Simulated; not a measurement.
# C5H12S (3-methyl-2-butanethiol): PBE0/6-31G(d) (spherical functions)

What is the electronic atomisation energy of C5H12S (3-methyl-2-butanethiol) at PBE0/6-31G* (spherical functions)? 

The results are computed with an electronic-structure code.

40 further runs of the same task are left out: 40 set aside as unsound or not needed. Runs told in other sessions of the task aren't counted.

**1. The system as given**

The species is C5H12S (18 atoms), meant as a singlet with charge 0. As SMILES, `CC(C)C(C)S`. Geometry: relaxed at PBE0-D4/def2-TZVP. This is one conformer, not always the lowest.

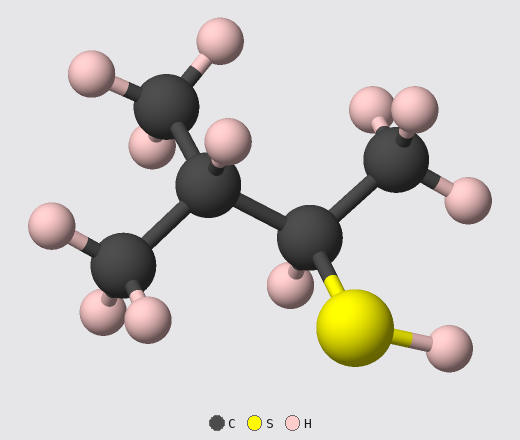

The structure, seen from a chosen angle (carbon dark grey, sulfur yellow, hydrogen pink).

**2. A single-point energy at PBE0/6-31G(d) (spherical functions)**

Contents of in.yaml:

```yaml
basis:
  gaussian:
    orbitals: 6-31G_st_-spherical.json
crystal:
  periodic: [false, false, false]
  atoms:
    - {symbol: C, position_ang: [0.196250, -0.929860, 1.453060]}
    - {symbol: C, position_ang: [0.645820, -0.071160, 0.276750]}
    - {symbol: C, position_ang: [1.739360, -0.794070, -0.498850]}
    - {symbol: C, position_ang: [-0.539830, 0.304250, -0.619850]}
    - {symbol: C, position_ang: [-1.655840, 1.017340, 0.119940]}
    - {symbol: S, position_ang: [0.091590, 1.352280, -1.980980]}
    - {symbol: H, position_ang: [-0.485240, -0.401880, 2.121190]}
    - {symbol: H, position_ang: [-0.306120, -1.837710, 1.103610]}
    - {symbol: H, position_ang: [1.061310, -1.239700, 2.043730]}
    - {symbol: H, position_ang: [1.061060, 0.865500, 0.671470]}
    - {symbol: H, position_ang: [1.353330, -1.720780, -0.935100]}
    - {symbol: H, position_ang: [2.567040, -1.057070, 0.163830]}
    - {symbol: H, position_ang: [2.141900, -0.188090, -1.312210]}
    - {symbol: H, position_ang: [-0.927340, -0.615950, -1.071100]}
    - {symbol: H, position_ang: [-2.099270, 0.370400, 0.880320]}
    - {symbol: H, position_ang: [-2.454750, 1.310700, -0.563960]}
    - {symbol: H, position_ang: [-1.280250, 1.921330, 0.605740]}
    - {symbol: H, position_ang: [-1.109040, 1.714470, -2.457550]}
total_charge: 0
hamiltonian:
  xc: pbe0
accuracy: high
output:
  orbitals: {seedname: orbitals}
```

The basis set 6-31G* is read from a file made from the Basis Set Exchange's data (not shown).

Run with:

```sh
$ dft run in.yaml --threads 1 --pin off --max-ram 3480MiB --events-out events.jsonl --progress --plain --runs-dir runs
```

Standard output:

```text
Warning: RAYON_NUM_THREADS=1 ignored (pool sized by the plan → 1); use --threads N
Functional definition: PBE0
  name "PBE0"
  parameter a = 0.25
  parameter kappa = 0.804
  parameter beta = 0.06672455060314922
  exchange = (1 - a)*pbe_x(kappa = kappa, mu = beta*pi^2/3) + a*exact_x
  correlation = pbe_c(beta = beta)
2902 factors; integrals over basis functions are off by at most 4.7e-9 eV
mean field evaluation 1: about -16197.7593 eV, gradient 5.4e1 eV
mean field evaluation 2: about -16195.6221 eV, gradient 6.1e1 eV
mean field evaluation 4: about -16205.0553 eV, gradient 2.1e0 eV
mean field evaluation 8: about -16205.5212 eV, gradient 2.3e-1 eV
mean field evaluation 16: about -16205.5214 eV, gradient 6.2e-5 eV
mean field -16205.52138295 eV, -595.5419263265 hartree, gradient 2.6e-8 eV, S^2 0.000000; 0 other end points of the search recorded, 0 dependent functions left out
reference -16205.52138515 eV, -595.5419264073 hartree; 29, 29 occupied and 83, 83 virtual orbitals, 2902 factors
Total energy: -16205.52138515 eV, -595.5419264073 hartree
```

Wall time 11 s (1 thread of Intel Xeon 6975P-C (Granite Rapids), shared host); peak memory 0.53 GiB.

**3. The C atom, same level**

Contents of run.yaml:

```yaml
crystal:
  periodic: [false, false, false]
  atoms:
    - symbol: C
      position_ang: [0.000000, 0.000000, 0.000000]
basis:
  gaussian:
    orbitals: 6-31G_st_-spherical.json
total_charge: 0
accuracy: high
hamiltonian:
  xc: pbe0
magnetization:
  spin_polarized: true
  initial_magnetization: 2
```

The basis set 6-31G* is read from a file made from the Basis Set Exchange's data (not shown).

Run with:

```sh
$ dft run run.yaml --threads 1 --pin off --max-ram 3480MiB --events-out events.jsonl --progress --plain --runs-dir runs
```

Standard output:

```text
Warning: RAYON_NUM_THREADS=1 ignored (pool sized by the plan → 1); use --threads N
[... 7 set-up lines as earlier in the session ...]
96 factors; integrals over basis functions are off by at most 1.1e-9 eV
mean field evaluation 1: about -1028.3190 eV, gradient 3.5e0 eV
mean field evaluation 2: about -1028.3822 eV, gradient 6.9e-1 eV
mean field evaluation 4: about -1028.3849 eV, gradient 2.0e-1 eV
mean field evaluation 8: about -1028.3852 eV, gradient 1.3e-5 eV
mean field -1028.38517654 eV, -37.7924581732 hartree, gradient 2.5e-8 eV, S^2 2.001901; 0 other end points of the search recorded, 0 dependent functions left out
reference -1028.38517752 eV, -37.7924582094 hartree; 4, 2 occupied and 10, 12 virtual orbitals, 96 factors
Total energy: -1028.38517752 eV, -37.7924582094 hartree
```

Wall time 0.16 s (1 thread of Intel Xeon 6975P-C (Granite Rapids), shared host).

**4. The H atom, same level**

Contents of in.yaml:

```yaml
crystal:
  periodic: [false, false, false]
  atoms:
    - {symbol: H, position_ang: [0.000000, 0.000000, 0.000000]}
basis:
  gaussian: {orbitals: "6-31G*"}
magnetization: {spin_polarized: true, initial_magnetization: 1}
hamiltonian: {xc: pbe0}
accuracy: high
```

Run with:

```sh
$ dft run in.yaml --threads 1 --pin off --max-ram 3480MiB --events-out events.jsonl --progress --plain --runs-dir runs
```

Standard output:

```text
Warning: RAYON_NUM_THREADS=1 ignored (pool sized by the plan → 1); use --threads N
[... 7 set-up lines as earlier in the session ...]
3 factors; integrals over basis functions are off by at most 5.4e-10 eV
mean field evaluation 1: about -13.5805 eV, gradient 4.1e-1 eV
mean field evaluation 2: about -13.5821 eV, gradient 3.1e-2 eV
mean field evaluation 4: about -13.5815 eV, gradient 2.3e-5 eV
mean field evaluation 8: about -13.5815 eV, gradient 1.4e-10 eV
mean field -13.58145828 eV, -0.4991093860 hartree, gradient 1.2e-9 eV, S^2 0.750000; 0 other end points of the search recorded, 0 dependent functions left out
reference -13.58145949 eV, -0.4991094305 hartree; 1, 0 occupied and 1, 2 virtual orbitals, 3 factors
Total energy: -13.58145949 eV, -0.4991094305 hartree
```

It took 0.08 s on 1 thread of Intel Xeon 6975P-C (Granite Rapids), shared host.

**5. The S atom at the same level**

Contents of job.yaml:

```yaml
crystal:
  periodic: [false, false, false]
  atoms:
    - {symbol: S, position_ang: [0.000000, 0.000000, 0.000000]}
basis:
  gaussian: {orbitals: 6-31G_st_-spherical.json}
magnetization: {spin_polarized: true, initial_magnetization: 2}
hamiltonian: {xc: {name: PBE0}}
accuracy: high
```

The basis set 6-31G* is read from a file made from the Basis Set Exchange's data (not shown).

Run the same way, it converges to -397.94477 Eh (log not shown).

**6. Outcome**

At PBE0/6-31G* (spherical functions):

```
                     quantity          value
       molecule: total energy  -595.54193 Eh
        molecule: HOMO energy       -6.54 eV
        molecule: LUMO energy        1.08 eV
      molecule: HOMO–LUMO gap        7.62 eV
         C atom: total energy   -37.79246 Eh
                 C atom: ⟨S²⟩          2.002
         H atom: total energy    -0.49911 Eh
                 H atom: ⟨S²⟩          0.750
         S atom: total energy  -397.94477 Eh
                 S atom: ⟨S²⟩          2.002
electronic atomisation energy      71.989 eV
```

**Reading.** Taking the molecule apart into free atoms costs 71.99 eV (6946 kJ/mol), before zero-point energy and without spin-orbit coupling.
